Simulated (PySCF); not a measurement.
**C6H9OSi (doublet): density, localisation and related maps**

```yaml
atoms:
  - { symbol: C, position_ang: [-0.2783, 2.2623, -1.3278] }
  - { symbol: C, position_ang: [0.1177, 1.1816, -0.9957] }
  - { symbol: C, position_ang: [0.5986, -0.1049, -0.5610] }
  - { symbol: Si, position_ang: [1.9661, 0.1085, 0.7737] }
  - { symbol: C, position_ang: [-0.5446, -0.9424, 0.0799] }
  - { symbol: C, position_ang: [-0.8167, -0.4626, 1.4375] }
  - { symbol: C, position_ang: [-1.7195, -0.8390, -0.8828] }
  - { symbol: O, position_ang: [-2.8068, -0.4064, -0.6478] }
  - { symbol: H, position_ang: [-0.6335, 3.1997, -1.6354] }
  - { symbol: H, position_ang: [0.9856, -0.6393, -1.4347] }
  - { symbol: H, position_ang: [1.5874, 1.1140, 1.7580] }
  - { symbol: H, position_ang: [2.1927, -1.2055, 1.3750] }
  - { symbol: H, position_ang: [3.1731, 0.5399, 0.0594] }
  - { symbol: H, position_ang: [-0.2316, -1.9928, 0.0902] }
  - { symbol: H, position_ang: [-1.0089, -1.1539, 2.2355] }
  - { symbol: H, position_ang: [-1.1397, 0.5542, 1.5625] }
  - { symbol: H, position_ang: [-1.4487, -1.2013, -1.8962] }
```

Geometry: GFN2-xTB.

Theory: UKS B3LYP, pcH-1 on C H O Si, non-relativistic, mean-field spin-orbit, GIAO in PySCF 2.14.0, density-fitted response routines.

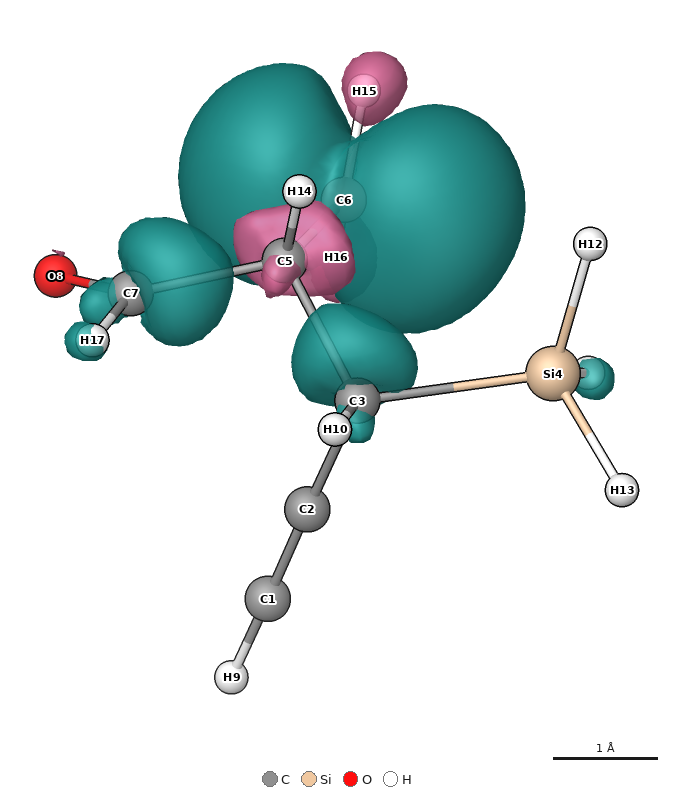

Figure 1. Isosurfaces of the spin density (α minus β) at +0.015 (teal) and −0.015 e/Å³ (pink), seen at a tilt.

Where is the unpaired spin?

Answer. The unpaired spin (1 electron) lies mostly on C6 (about 0.7), in electrons by Hirshfeld's partition.

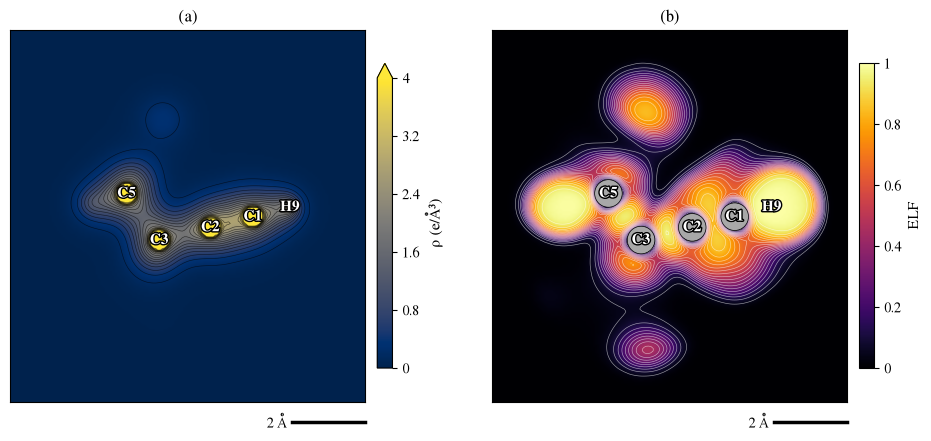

Figure 2. (a) total electron density; (b) electron localisation function on the plane of atoms C2, C3 and C5. Grey discs cover the atomic cores in the ELF map.

Interpret the plot.

Answer.
- Atoms in the plane: C and H.
- C–C (1.20 Å): ρ at the midpoint is about 2.8 e/Å³; the ELF peaks at about 0.85 between the atoms; a short, multiple covalent bond.
- C–H (1.05 Å): ρ at the midpoint is about 2.2 e/Å³; the ELF climbs to about 1 towards the hydrogen, as it does in any bond to H (an ordinary covalent bond to hydrogen).
- The ELF also peaks beside O8, away from the bonds: non-bonding electrons, paired or unpaired.

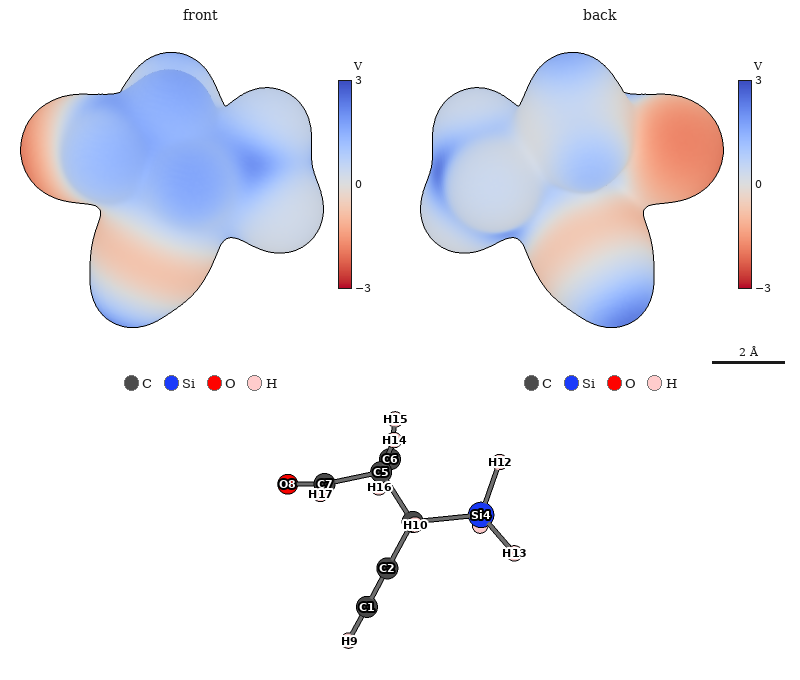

Figure 3. The molecular electrostatic potential painted on the density surface at 0.004 e/bohr³, seen from the front and from behind; red is negative and blue positive. The bare structure is drawn below in the same view.

Which sites attract a positive test charge, and which a negative one?

Answer. A positive charge is drawn to the negative regions and a negative charge to the positive ones. The most negative region (about −1.8 V, or −42 kcal/mol for a unit charge) lies over O8, the most positive (about +2.1 V, or +48 kcal/mol for a unit charge) over Si4 and H9. O8 is a likely acceptor of a hydrogen bond.

Timing: the PySCF run behind this (17 atoms in its input) took 2.1 min of wall time on one thread of Arm Neoverse V1, with a peak memory of 0.96 GiB. The host was shared with other jobs.
